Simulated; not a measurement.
# CH$_{7}$AlS: molecular dynamics (part 1 of 3)

CH$_{7}$AlS, computed with RKS PBE0/def2-SVP.

It belongs to a series of runs on one base structure; here: dynamics from the highest image of the converged band. Figures and captions count atoms from 1; the log counts them from 0 in places.

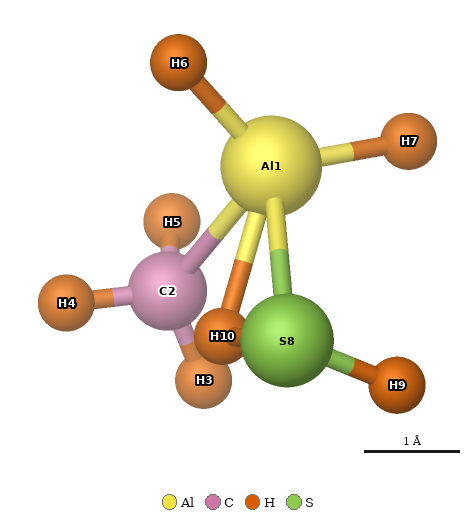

Figure 1. The input geometry (ball-and-stick view, seen at a tilt; atoms are numbered from 1 in the order of the input). Sticks mark near contacts. Bond lengths as drawn: Al–C 2.09 Å, Al–H 1.59 to 1.87 Å, Al–S 2.44 Å, C–H 1.10 to 1.11 Å and H–S 1.35 to 1.58 Å.

### The input
```yaml
crystal:
  periodic: [false, false, false]
  atoms:
    - { symbol: Al, position_ang: [0.140091, -0.339609, 0.121122] }
    - { symbol: C, position_ang: [-0.054789, -0.088059, 2.187069] }
    - { symbol: H, position_ang: [-0.945487, -0.347702, 2.781545] }
    - { symbol: H, position_ang: [0.845024, -0.275518, 2.7927] }
    - { symbol: H, position_ang: [-0.120513, 1.009935, 2.04665] }
    - { symbol: H, position_ang: [1.646909, -0.08292, -0.301065] }
    - { symbol: H, position_ang: [-1.152025, 0.179276, -0.643709] }
    - { symbol: S, position_ang: [-0.127431, -2.727849, 0.529737] }
    - { symbol: H, position_ang: [-1.471669, -2.69869, 0.386778] }
    - { symbol: H, position_ang: [-0.153209, -1.517061, 1.543576] }
basis:
  gaussian: { orbitals: def2-SVP }
hamiltonian:
  xc: pbe0
md:
  timestep: 0.5
  n_steps: 200
  ensemble: nve
  temperature: 300.0
  initial_velocities: maxwell_boltzmann
  seed: 3399
```

Launched with:
```bash
dft run input.yaml --threads 2 --pin off --max-ram 3072MiB --backend cpu --events-out ev --progress --plain --runs-dir out
```

### Log
```
Engine: dft, aarch64-unknown-linux-gnu
Functional definition: PBE0
  parameter a = 0.25
  parameter kappa = 0.804
  parameter beta = 0.06672455060314922
  exchange = (1 - a)*pbe_x(kappa = kappa, mu = beta*pi^2/3) + a*exact_x
  correlation = pbe_c(beta = beta)
894 factors; integrals over basis functions are off by at most 3.4e-4 eV
mean field evaluation 1: about -18563.8012 eV, gradient 4.1e1 eV
mean field evaluation 2: about -18561.4695 eV, gradient 4.8e1 eV
mean field evaluation 4: about -18568.0809 eV, gradient 1.8e0 eV
mean field evaluation 8: about -18568.1006 eV, gradient 3.0e-2 eV
mean field -18568.10062583 eV, -682.3651120885 hartree, gradient 1.7e-5 eV, S^2 0.000000; 0 other end points of the search recorded, 0 dependent functions left out
the calculation of the forces begins
reference -18568.10065445 eV, -682.3651131405 hartree; 21, 21 occupied and 64, 64 virtual orbitals, 894 factors
md step     0: t =     0.00 fs  T =   300.0 K  F+E_penalty+E_count = -18568.10062583 eV  E_kin = 0.310224 eV  conserved = -18567.79040183 eV  (25 SCF iters)
these checks for a lower state are left out or cut short: starts, cluster_reference, orbital_swaps, neighbouring_geometries, increment
894 factors; integrals over basis functions are off by at most 3.6e-4 eV
mean field evaluation 16: about -18568.0808 eV, gradient 9.5e-1 eV
mean field -18568.09337541 eV, -682.3648456404 hartree, gradient 4.0e-6 eV, S^2 0.000000; 0 other end points of the search recorded, 0 dependent functions left out
the calculation of the forces begins
reference -18568.09340405 eV, -682.3648466929 hartree; 21, 21 occupied and 64, 64 virtual orbitals, 894 factors
md step     1: t =     0.50 fs  T =   293.1 K  F+E_penalty+E_count = -18568.09337541 eV  E_kin = 0.303081 eV  conserved = -18567.79029405 eV  (28 SCF iters)
[... from here on the SCF iterations and repeated set-up lines of each step are left out, up to the last step ...]
md step     2: t =     1.00 fs  T =   273.6 K  F+E_penalty+E_count = -18568.07287276 eV  E_kin = 0.282879 eV  conserved = -18567.78999329 eV  (28 SCF iters)
md step     3: t =     1.50 fs  T =   245.9 K  F+E_penalty+E_count = -18568.04383208 eV  E_kin = 0.254252 eV  conserved = -18567.78958036 eV  (28 SCF iters)
md step     4: t =     2.00 fs  T =   216.2 K  F+E_penalty+E_count = -18568.01272119 eV  E_kin = 0.223550 eV  conserved = -18567.78917119 eV  (28 SCF iters)
md step     5: t =     2.50 fs  T =   190.6 K  F+E_penalty+E_count = -18567.98595138 eV  E_kin = 0.197073 eV  conserved = -18567.78887888 eV  (28 SCF iters)
md step     6: t =     3.00 fs  T =   173.4 K  F+E_penalty+E_count = -18567.96810967 eV  E_kin = 0.179335 eV  conserved = -18567.78877433 eV  (23 SCF iters)
md step     7: t =     3.50 fs  T =   166.3 K  F+E_penalty+E_count = -18567.96085733 eV  E_kin = 0.171997 eV  conserved = -18567.78886010 eV  (23 SCF iters)
md step     8: t =     4.00 fs  T =   168.1 K  F+E_penalty+E_count = -18567.96287702 eV  E_kin = 0.173801 eV  conserved = -18567.78907586 eV  (28 SCF iters)
md step     9: t =     4.50 fs  T =   175.5 K  F+E_penalty+E_count = -18567.97079190 eV  E_kin = 0.181463 eV  conserved = -18567.78932881 eV  (28 SCF iters)
md step    10: t =     5.00 fs  T =   184.8 K  F+E_penalty+E_count = -18567.98060383 eV  E_kin = 0.191074 eV  conserved = -18567.78953021 eV  (27 SCF iters)
md step    11: t =     5.50 fs  T =   192.9 K  F+E_penalty+E_count = -18567.98909235 eV  E_kin = 0.199472 eV  conserved = -18567.78962051 eV  (28 SCF iters)
md step    12: t =     6.00 fs  T =   198.4 K  F+E_penalty+E_count = -18567.99476436 eV  E_kin = 0.205183 eV  conserved = -18567.78958155 eV  (27 SCF iters)
md step    13: t =     6.50 fs  T =   201.8 K  F+E_penalty+E_count = -18567.99815959 eV  E_kin = 0.208724 eV  conserved = -18567.78943559 eV  (28 SCF iters)
md step    14: t =     7.00 fs  T =   205.3 K  F+E_penalty+E_count = -18568.00150343 eV  E_kin = 0.212265 eV  conserved = -18567.78923869 eV  (27 SCF iters)
md step    15: t =     7.50 fs  T =   211.5 K  F+E_penalty+E_count = -18568.00782348 eV  E_kin = 0.218757 eV  conserved = -18567.78906689 eV  (27 SCF iters)
md step    16: t =     8.00 fs  T =   223.2 K  F+E_penalty+E_count = -18568.01977710 eV  E_kin = 0.230788 eV  conserved = -18567.78898927 eV  (26 SCF iters)
md step    17: t =     8.50 fs  T =   241.3 K  F+E_penalty+E_count = -18568.03858312 eV  E_kin = 0.249540 eV  conserved = -18567.78904268 eV  (27 SCF iters)
md step    18: t =     9.00 fs  T =   265.2 K  F+E_penalty+E_count = -18568.06347087 eV  E_kin = 0.274258 eV  conserved = -18567.78921320 eV  (25 SCF iters)
md step    19: t =     9.50 fs  T =   292.5 K  F+E_penalty+E_count = -18568.09191491 eV  E_kin = 0.302475 eV  conserved = -18567.78943953 eV  (27 SCF iters)
md step    20: t =    10.00 fs  T =   320.0 K  F+E_penalty+E_count = -18568.12059432 eV  E_kin = 0.330954 eV  conserved = -18567.78963987 eV  (27 SCF iters)
md step    21: t =    10.50 fs  T =   345.2 K  F+E_penalty+E_count = -18568.14667534 eV  E_kin = 0.356926 eV  conserved = -18567.78974927 eV  (27 SCF iters)
md step    22: t =    11.00 fs  T =   366.6 K  F+E_penalty+E_count = -18568.16884416 eV  E_kin = 0.379092 eV  conserved = -18567.78975216 eV  (27 SCF iters)
md step    23: t =    11.50 fs  T =   384.8 K  F+E_penalty+E_count = -18568.18758341 eV  E_kin = 0.397884 eV  conserved = -18567.78969978 eV  (27 SCF iters)
md step    24: t =    12.00 fs  T =   401.1 K  F+E_penalty+E_count = -18568.20444883 eV  E_kin = 0.414752 eV  conserved = -18567.78969729 eV  (27 SCF iters)
md step    25: t =    12.50 fs  T =   416.5 K  F+E_penalty+E_count = -18568.22054824 eV  E_kin = 0.430689 eV  conserved = -18567.78985921 eV  (28 SCF iters)
md step    26: t =    13.00 fs  T =   430.1 K  F+E_penalty+E_count = -18568.23493936 eV  E_kin = 0.444715 eV  conserved = -18567.79022412 eV  (28 SCF iters)
md step    27: t =    13.50 fs  T =   438.5 K  F+E_penalty+E_count = -18568.24415222 eV  E_kin = 0.453479 eV  conserved = -18567.79067339 eV  (28 SCF iters)
md step    28: t =    14.00 fs  T =   438.2 K  F+E_penalty+E_count = -18568.24402547 eV  E_kin = 0.453123 eV  conserved = -18567.79090220 eV  (28 SCF iters)
md step    29: t =    14.50 fs  T =   428.9 K  F+E_penalty+E_count = -18568.23407899 eV  E_kin = 0.443520 eV  conserved = -18567.79055852 eV  (27 SCF iters)
md step    30: t =    15.00 fs  T =   418.3 K  F+E_penalty+E_count = -18568.22218226 eV  E_kin = 0.432595 eV  conserved = -18567.78958762 eV  (27 SCF iters)
md step    31: t =    15.50 fs  T =   421.7 K  F+E_penalty+E_count = -18568.22459374 eV  E_kin = 0.436065 eV  conserved = -18567.78852874 eV  (28 SCF iters)
md step    32: t =    16.00 fs  T =   453.9 K  F+E_penalty+E_count = -18568.25763023 eV  E_kin = 0.469373 eV  conserved = -18567.78825751 eV  (28 SCF iters)
md step    33: t =    16.50 fs  T =   518.3 K  F+E_penalty+E_count = -18568.32512008 eV  E_kin = 0.535963 eV  conserved = -18567.78915727 eV  (28 SCF iters)
md step    34: t =    17.00 fs  T =   602.0 K  F+E_penalty+E_count = -18568.41316592 eV  E_kin = 0.622505 eV  conserved = -18567.79066078 eV  (28 SCF iters)
md step    35: t =    17.50 fs  T =   683.2 K  F+E_penalty+E_count = -18568.49830979 eV  E_kin = 0.706491 eV  conserved = -18567.79181867 eV  (28 SCF iters)
md step    36: t =    18.00 fs  T =   743.9 K  F+E_penalty+E_count = -18568.56137522 eV  E_kin = 0.769238 eV  conserved = -18567.79213699 eV  (28 SCF iters)
md step    37: t =    18.50 fs  T =   777.0 K  F+E_penalty+E_count = -18568.59527969 eV  E_kin = 0.803521 eV  conserved = -18567.79175865 eV  (25 SCF iters)
md step    38: t =    19.00 fs  T =   785.8 K  F+E_penalty+E_count = -18568.60367920 eV  E_kin = 0.812582 eV  conserved = -18567.79109766 eV  (28 SCF iters)
md step    39: t =    19.50 fs  T =   778.2 K  F+E_penalty+E_count = -18568.59523340 eV  E_kin = 0.804762 eV  conserved = -18567.79047151 eV  (28 SCF iters)
md step    40: t =    20.00 fs  T =   762.9 K  F+E_penalty+E_count = -18568.57883724 eV  E_kin = 0.788852 eV  conserved = -18567.78998499 eV  (28 SCF iters)
md step    41: t =    20.50 fs  T =   746.7 K  F+E_penalty+E_count = -18568.56179702 eV  E_kin = 0.772198 eV  conserved = -18567.78959915 eV  (28 SCF iters)
md step    42: t =    21.00 fs  T =   735.8 K  F+E_penalty+E_count = -18568.55015388 eV  E_kin = 0.760909 eV  conserved = -18567.78924500 eV  (27 SCF iters)
md step    43: t =    21.50 fs  T =   735.6 K  F+E_penalty+E_count = -18568.54953471 eV  E_kin = 0.760634 eV  conserved = -18567.78890088 eV  (27 SCF iters)
md step    44: t =    22.00 fs  T =   751.2 K  F+E_penalty+E_count = -18568.56537369 eV  E_kin = 0.776762 eV  conserved = -18567.78861208 eV  (28 SCF iters)
md step    45: t =    22.50 fs  T =   786.9 K  F+E_penalty+E_count = -18568.60217289 eV  E_kin = 0.813703 eV  conserved = -18567.78846951 eV  (28 SCF iters)
md step    46: t =    23.00 fs  T =   844.7 K  F+E_penalty+E_count = -18568.66210127 eV  E_kin = 0.873529 eV  conserved = -18567.78857219 eV  (28 SCF iters)
md step    47: t =    23.50 fs  T =   923.1 K  F+E_penalty+E_count = -18568.74350209 eV  E_kin = 0.954509 eV  conserved = -18567.78899331 eV  (28 SCF iters)
md step    48: t =    24.00 fs  T =  1015.5 K  F+E_penalty+E_count = -18568.83983920 eV  E_kin = 1.050080 eV  conserved = -18567.78975917 eV  (27 SCF iters)
md step    49: t =    24.50 fs  T =  1110.8 K  F+E_penalty+E_count = -18568.93944290 eV  E_kin = 1.148616 eV  conserved = -18567.79082734 eV  (28 SCF iters)
md step    50: t =    25.00 fs  T =  1193.7 K  F+E_penalty+E_count = -18569.02641302 eV  E_kin = 1.234370 eV  conserved = -18567.79204257 eV  (27 SCF iters)
md step    51: t =    25.50 fs  T =  1247.7 K  F+E_penalty+E_count = -18569.08333109 eV  E_kin = 1.290263 eV  conserved = -18567.79306858 eV  (27 SCF iters)
md step    52: t =    26.00 fs  T =  1260.3 K  F+E_penalty+E_count = -18569.09665452 eV  E_kin = 1.303280 eV  conserved = -18567.79337445 eV  (27 SCF iters)
md step    53: t =    26.50 fs  T =  1230.2 K  F+E_penalty+E_count = -18569.06461119 eV  E_kin = 1.272146 eV  conserved = -18567.79246475 eV  (27 SCF iters)
md step    54: t =    27.00 fs  T =  1173.4 K  F+E_penalty+E_count = -18569.00382721 eV  E_kin = 1.213401 eV  conserved = -18567.79042587 eV  (27 SCF iters)
md step    55: t =    27.50 fs  T =  1120.3 K  F+E_penalty+E_count = -18568.94685445 eV  E_kin = 1.158523 eV  conserved = -18567.78833154 eV  (27 SCF iters)
md step    56: t =    28.00 fs  T =  1100.7 K  F+E_penalty+E_count = -18568.92580619 eV  E_kin = 1.138189 eV  conserved = -18567.78761680 eV  (24 SCF iters)
md step    57: t =    28.50 fs  T =  1124.8 K  F+E_penalty+E_count = -18568.95175789 eV  E_kin = 1.163093 eV  conserved = -18567.78866457 eV  (25 SCF iters)
md step    58: t =    29.00 fs  T =  1178.6 K  F+E_penalty+E_count = -18569.00925220 eV  E_kin = 1.218811 eV  conserved = -18567.79044100 eV  (25 SCF iters)
md step    59: t =    29.50 fs  T =  1236.9 K  F+E_penalty+E_count = -18569.07079430 eV  E_kin = 1.279085 eV  conserved = -18567.79170886 eV  (25 SCF iters)
md step    60: t =    30.00 fs  T =  1279.5 K  F+E_penalty+E_count = -18569.11511314 eV  E_kin = 1.323063 eV  conserved = -18567.79205000 eV  (26 SCF iters)
md step    61: t =    30.50 fs  T =  1298.5 K  F+E_penalty+E_count = -18569.13446026 eV  E_kin = 1.342733 eV  conserved = -18567.79172738 eV  (24 SCF iters)
md step    62: t =    31.00 fs  T =  1296.4 K  F+E_penalty+E_count = -18569.13173840 eV  E_kin = 1.340620 eV  conserved = -18567.79111889 eV  (24 SCF iters)
md step    63: t =    31.50 fs  T =  1281.0 K  F+E_penalty+E_count = -18569.11512558 eV  E_kin = 1.324676 eV  conserved = -18567.79045008 eV  (25 SCF iters)
md step    64: t =    32.00 fs  T =  1261.6 K  F+E_penalty+E_count = -18569.09442549 eV  E_kin = 1.304596 eV  conserved = -18567.78982913 eV  (25 SCF iters)
md step    65: t =    32.50 fs  T =  1247.2 K  F+E_penalty+E_count = -18569.07907236 eV  E_kin = 1.289737 eV  conserved = -18567.78933584 eV  (25 SCF iters)
md step    66: t =    33.00 fs  T =  1245.2 K  F+E_penalty+E_count = -18569.07666754 eV  E_kin = 1.287623 eV  conserved = -18567.78904410 eV  (25 SCF iters)
md step    67: t =    33.50 fs  T =  1259.8 K  F+E_penalty+E_count = -18569.09171316 eV  E_kin = 1.302713 eV  conserved = -18567.78900031 eV  (25 SCF iters)
md step    68: t =    34.00 fs  T =  1291.6 K  F+E_penalty+E_count = -18569.12480357 eV  E_kin = 1.335586 eV  conserved = -18567.78921782 eV  (25 SCF iters)
md step    69: t =    34.50 fs  T =  1337.1 K  F+E_penalty+E_count = -18569.17239036 eV  E_kin = 1.382700 eV  conserved = -18567.78969045 eV  (25 SCF iters)
md step    70: t =    35.00 fs  T =  1389.2 K  F+E_penalty+E_count = -18569.22694771 eV  E_kin = 1.436549 eV  conserved = -18567.79039905 eV  (25 SCF iters)
md step    71: t =    35.50 fs  T =  1437.2 K  F+E_penalty+E_count = -18569.27746633 eV  E_kin = 1.486186 eV  conserved = -18567.79128037 eV  (25 SCF iters)
md step    72: t =    36.00 fs  T =  1468.6 K  F+E_penalty+E_count = -18569.31075897 eV  E_kin = 1.518607 eV  conserved = -18567.79215177 eV  (24 SCF iters)
md step    73: t =    36.50 fs  T =  1471.8 K  F+E_penalty+E_count = -18569.31460754 eV  E_kin = 1.521959 eV  conserved = -18567.79264896 eV  (24 SCF iters)
md step    74: t =    37.00 fs  T =  1442.0 K  F+E_penalty+E_count = -18569.28341064 eV  E_kin = 1.491095 eV  conserved = -18567.79231571 eV  (27 SCF iters)
md step    75: t =    37.50 fs  T =  1386.4 K  F+E_penalty+E_count = -18569.22464920 eV  E_kin = 1.433682 eV  conserved = -18567.79096738 eV  (24 SCF iters)
md step    76: t =    38.00 fs  T =  1326.3 K  F+E_penalty+E_count = -18569.16069829 eV  E_kin = 1.371547 eV  conserved = -18567.78915147 eV  (25 SCF iters)
md step    77: t =    38.50 fs  T =  1288.0 K  F+E_penalty+E_count = -18569.11989560 eV  E_kin = 1.331860 eV  conserved = -18567.78803568 eV  (25 SCF iters)
md step    78: t =    39.00 fs  T =  1287.1 K  F+E_penalty+E_count = -18569.11938328 eV  E_kin = 1.330996 eV  conserved = -18567.78838739 eV  (25 SCF iters)
md step    79: t =    39.50 fs  T =  1319.4 K  F+E_penalty+E_count = -18569.15416756 eV  E_kin = 1.364413 eV  conserved = -18567.78975417 eV  (24 SCF iters)
md step    80: t =    40.00 fs  T =  1365.9 K  F+E_penalty+E_count = -18569.20342601 eV  E_kin = 1.412400 eV  conserved = -18567.79102621 eV  (24 SCF iters)
md step    81: t =    40.50 fs  T =  1407.0 K  F+E_penalty+E_count = -18569.24650184 eV  E_kin = 1.454943 eV  conserved = -18567.79155933 eV  (24 SCF iters)
md step    82: t =    41.00 fs  T =  1432.8 K  F+E_penalty+E_count = -18569.27303997 eV  E_kin = 1.481586 eV  conserved = -18567.79145440 eV  (24 SCF iters)
md step    83: t =    41.50 fs  T =  1442.3 K  F+E_penalty+E_count = -18569.28251837 eV  E_kin = 1.491435 eV  conserved = -18567.79108350 eV  (25 SCF iters)
md step    84: t =    42.00 fs  T =  1439.4 K  F+E_penalty+E_count = -18569.27919293 eV  E_kin = 1.488501 eV  conserved = -18567.79069198 eV  (24 SCF iters)
md step    85: t =    42.50 fs  T =  1429.2 K  F+E_penalty+E_count = -18569.26830132 eV  E_kin = 1.477945 eV  conserved = -18567.79035679 eV  (25 SCF iters)
md step    86: t =    43.00 fs  T =  1416.2 K  F+E_penalty+E_count = -18569.25458691 eV  E_kin = 1.464494 eV  conserved = -18567.79009303 eV  (23 SCF iters)
md step    87: t =    43.50 fs  T =  1404.1 K  F+E_penalty+E_count = -18569.24188143 eV  E_kin = 1.451978 eV  conserved = -18567.78990366 eV  (24 SCF iters)
md step    88: t =    44.00 fs  T =  1395.6 K  F+E_penalty+E_count = -18569.23297596 eV  E_kin = 1.443196 eV  conserved = -18567.78978032 eV  (25 SCF iters)
md step    89: t =    44.50 fs  T =  1392.5 K  F+E_penalty+E_count = -18569.22968447 eV  E_kin = 1.439970 eV  conserved = -18567.78971493 eV  (25 SCF iters)
md step    90: t =    45.00 fs  T =  1395.6 K  F+E_penalty+E_count = -18569.23291274 eV  E_kin = 1.443186 eV  conserved = -18567.78972670 eV  (25 SCF iters)
md step    91: t =    45.50 fs  T =  1404.6 K  F+E_penalty+E_count = -18569.24236430 eV  E_kin = 1.452496 eV  conserved = -18567.78986793 eV  (25 SCF iters)
md step    92: t =    46.00 fs  T =  1417.3 K  F+E_penalty+E_count = -18569.25582940 eV  E_kin = 1.465643 eV  conserved = -18567.79018643 eV  (25 SCF iters)
md step    93: t =    46.50 fs  T =  1429.3 K  F+E_penalty+E_count = -18569.26863186 eV  E_kin = 1.477977 eV  conserved = -18567.79065484 eV  (23 SCF iters)
md step    94: t =    47.00 fs  T =  1434.3 K  F+E_penalty+E_count = -18569.27427858 eV  E_kin = 1.483181 eV  conserved = -18567.79109803 eV  (24 SCF iters)
md step    95: t =    47.50 fs  T =  1427.4 K  F+E_penalty+E_count = -18569.26724682 eV  E_kin = 1.476042 eV  conserved = -18567.79120457 eV  (25 SCF iters)
md step    96: t =    48.00 fs  T =  1408.8 K  F+E_penalty+E_count = -18569.24753601 eV  E_kin = 1.456822 eV  conserved = -18567.79071434 eV  (23 SCF iters)
md step    97: t =    48.50 fs  T =  1387.0 K  F+E_penalty+E_count = -18569.22403945 eV  E_kin = 1.434282 eV  conserved = -18567.78975792 eV  (26 SCF iters)
md step    98: t =    49.00 fs  T =  1376.1 K  F+E_penalty+E_count = -18569.21197788 eV  E_kin = 1.422977 eV  conserved = -18567.78900107 eV  (26 SCF iters)
md step    99: t =    49.50 fs  T =  1386.5 K  F+E_penalty+E_count = -18569.22292506 eV  E_kin = 1.433762 eV  conserved = -18567.78916296 eV  (24 SCF iters)
md step   100: t =    50.00 fs  T =  1416.1 K  F+E_penalty+E_count = -18569.25459836 eV  E_kin = 1.464363 eV  conserved = -18567.79023569 eV  (25 SCF iters)
md step   101: t =    50.50 fs  T =  1450.2 K  F+E_penalty+E_count = -18569.29109359 eV  E_kin = 1.499673 eV  conserved = -18567.79142060 eV  (24 SCF iters)
md step   102: t =    51.00 fs  T =  1472.2 K  F+E_penalty+E_count = -18569.31428402 eV  E_kin = 1.522347 eV  conserved = -18567.79193657 eV  (26 SCF iters)
md step   103: t =    51.50 fs  T =  1473.5 K  F+E_penalty+E_count = -18569.31534519 eV  E_kin = 1.523695 eV  conserved = -18567.79164988 eV  (27 SCF iters)
md step   104: t =    52.00 fs  T =  1456.7 K  F+E_penalty+E_count = -18569.29730414 eV  E_kin = 1.506359 eV  conserved = -18567.79094559 eV  (27 SCF iters)
md step   105: t =    52.50 fs  T =  1430.8 K  F+E_penalty+E_count = -18569.26984601 eV  E_kin = 1.479580 eV  conserved = -18567.79026646 eV  (26 SCF iters)
```

Time and hardware: the PBE0/def2-SVP dynamics run behind this (10 atoms in its input) took 4.4 min of wall time on 2 threads of Arm Neoverse V2, with a peak memory of 0.16 GiB. The host was shared with other jobs. The program was a development build.
